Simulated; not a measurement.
# Ni2N3: one candidate structure

Where does Ni2N3 go from the start given, A-type sesquioxide type (P-3m1, No. 164)?

Method: DFT PBE, scalar-relativistic, plane waves, PAW.

### Step 1. The system as given

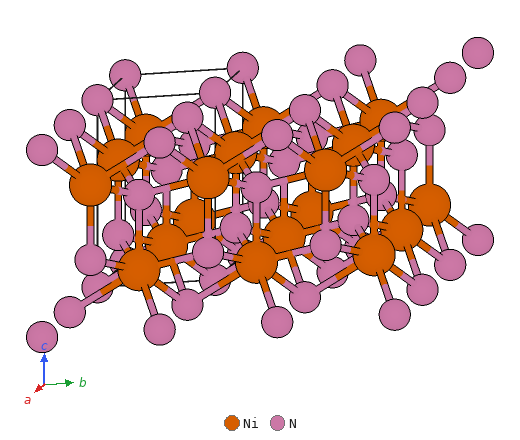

The starting structure, seen slightly off an axis (nickel orange, nitrogen pink). 3×3×1 cells are drawn. Atoms on the faces are drawn again on the opposite ones.

As a file:

```cif
data_structure
_symmetry_space_group_name_H-M 'P 1'
_symmetry_Int_Tables_number 1
_cell_length_a 3.0888
_cell_length_b 3.0888
_cell_length_c 4.8057
_cell_angle_alpha 90.000
_cell_angle_beta 90.000
_cell_angle_gamma 120.000
_cell_volume 39.71
loop_
_atom_site_label
_atom_site_type_symbol
_atom_site_fract_x
_atom_site_fract_y
_atom_site_fract_z
_atom_site_occupancy
Ni1 Ni 0.33333 0.66667 0.24500 1
Ni2 Ni 0.66667 0.33333 0.75500 1
N1 N 0.00000 0.00000 0.00000 1
N2 N 0.33333 0.66667 0.64500 1
N3 N 0.66667 0.33333 0.35500 1
```

### Step 2. Quick check of gap, pressure and forces

Contents of input.yaml:

```yaml
crystal:
  lattice:
    - [3.088792181, 0.0, 0.0]
    - [-1.5443960905, 2.6749724957, 0.0]
    - [0.0, 0.0, 4.8056589009]
  atoms:
    - { symbol: Ni, position: [0.3333333333, 0.6666666667, 0.245], spin: 2.0 }
    - { symbol: Ni, position: [0.6666666667, 0.3333333333, 0.755], spin: 2.0 }
    - { symbol: "N", position: [0.0, 0.0, 0.0] }
    - { symbol: "N", position: [0.3333333333, 0.6666666667, 0.645] }
    - { symbol: "N", position: [0.6666666667, 0.3333333333, 0.355] }
basis:
  ecutwfc: 420
kpoints:
  mp_grid: { grid: [6, 6, 4] }
hamiltonian:
  xc: pbe
scf:
  occupations: { method: gaussian, width: 0.1 }
  lower_state_search: "off"
output:
  forces: true
  stress: true
  eigenvalues: true
  populations: true
magnetization:
  spin_polarized: true
```

The run is started by

```bash
> dft run input.yaml --threads 1 --pin off --max-ram 2560MiB --backend cpu --events-out ev --progress --plain --runs-dir out
```

The program printed, cut to the lines that bear on the results:

```text
Warning: RAYON_NUM_THREADS=1 ignored (pool sized by the plan → 1); use --threads N
[...]
Pseudopotentials: kind: paw
Pseudopotential: Ni, paw, valence charge 18, recommended cutoff 420 eV (normal), Ni.paw
Pseudopotential: N, paw, valence charge 5, recommended cutoff 420 eV (normal), N.paw
Functional definition: PBE
[...]
Crystal: 5 atoms, lattice volume = 39.706 Å³
Basis set: ecut = 420 eV, 761 PW (Γ), exchange–correlation on 48×48×72 points (8 copies of the dense FFT grid, shifted against one another)
Bands: 33, of which v1, the nominal top of the filled ones, is band 26 counted from 1 (25 counted from 0)
Symmetry: 12 space group operations
Space group: P-3m1 (ITA 164), of the structure as read, at distance tolerance 3.4e-5 Å
Magnetic group: BNS 164.85 (UNI 1315), of the structure as read, at distance tolerance 3.4e-5 Å
k-points: 24 of 144
[...]
WARN: the starting moments were not kept: the SCF closed with an absolute magnetisation of 2.0e-5 μB, where they sum to 4 μB in size (2 sites). That is at most 0.1 of that sum. Measured as dr2_m measures the in/out step, that magnetisation stands 1.5e-10 eV from none, at or under the [...]
E sigma→0 (E₀):  -12825.144793 eV
Entropy (-TS):   -0.021363 eV (-4.273 meV/atom)
Fermi energy:    15.443307 eV
[...]
--- Forces (eV/Å), atoms counted from 1 ---
  atom   1  Ni    -0.00000000     0.00000000    -1.14275861
  atom   2  Ni     0.00000000     0.00000000     1.14275861
  atom   3  N     -0.00000000     0.00000000     0.00000000
  atom   4  N     -0.00000000     0.00000000    -0.19842879
  atom   5  N      0.00000000    -0.00000000     0.19842879
[...]
--- Stress (GPa, compression-positive) ---
       24.337389       0.000000       0.000000
       -0.000000      24.337389       0.000000
        0.000000       0.000000      34.806496
  P = ⅓ Tr σ = 27.8271 GPa (278.271 kbar)
--- Band table (eV; the first three rows and the last of 48) ---
[...]
--- Löwdin populations: 5 sites ---
  site symbol       q [e]    m [muB]
     0     Ni     16.9306    -0.0000
     1     Ni     16.9306    -0.0000
     2      N      5.8345    -0.0000
     3      N      5.5469    -0.0000
     4      N      5.5469    -0.0000
  spilling = 0.004126 (of n_electrons = 51.000000)
```

It took 6.8 s on 1 thread of Intel Xeon Platinum 8488C (Sapphire Rapids), shared host; peak memory 0.38 GiB.

By site:

| atom | Löwdin electrons |
| --- | --- |
| Ni1 | 16.93 |
| Ni2 | 16.93 |
| N3 | 5.83 |
| N4 | 5.55 |
| N5 | 5.55 |

The Löwdin counts miss 0.21 of the 51 electrons, which the atomic orbitals do not span, so they are no charges.

The probe gives pressure 27.8 GPa, largest force 1.14 eV/Å, gap on this mesh none (metal). With stress or forces this large, a rough relaxation on a coarse mesh goes ahead of the careful one.

(Continued in part 2 of 3.)
